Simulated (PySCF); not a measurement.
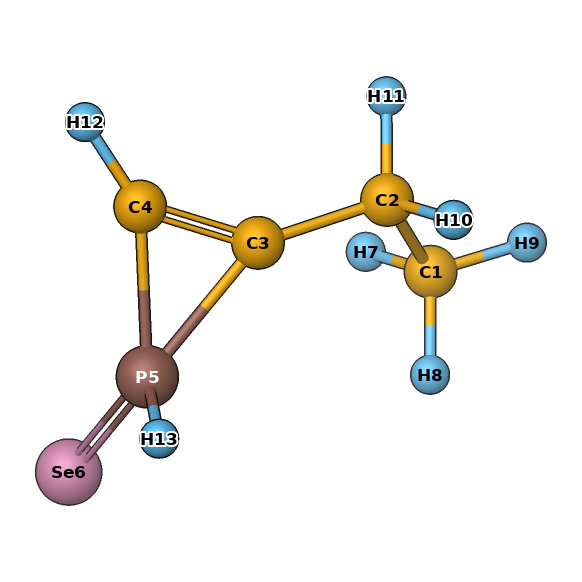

Numbered structure. The computed structure is the end point of a GFN2-xTB optimisation. No frequency run is at hand to confirm it as a minimum.

Give the bond lengths.

```json
{"bond": "C1–C2", "length (Å)": "1.528", "order": "single"}
{"bond": "C1–H7", "length (Å)": "1.088", "order": "single"}
{"bond": "C1–H8", "length (Å)": "1.089", "order": "single"}
{"bond": "C1–H9", "length (Å)": "1.087", "order": "single"}
{"bond": "C2–C3", "length (Å)": "1.470", "order": "single"}
{"bond": "C2–H10", "length (Å)": "1.094", "order": "single"}
{"bond": "C2–H11", "length (Å)": "1.094", "order": "single"}
{"bond": "C3–C4", "length (Å)": "1.332", "order": "double"}
{"bond": "C3–P5", "length (Å)": "1.811", "order": "single"}
{"bond": "C4–P5", "length (Å)": "1.809", "order": "single"}
{"bond": "C4–H12", "length (Å)": "1.070", "order": "single"}
{"bond": "P5–Se6", "length (Å)": "2.082", "order": "double"}
{"bond": "P5–H13", "length (Å)": "1.397", "order": "single"}
```

The calculation behind this (13 atoms in its input) took 2.1 min of wall time on one thread (processor not recorded).
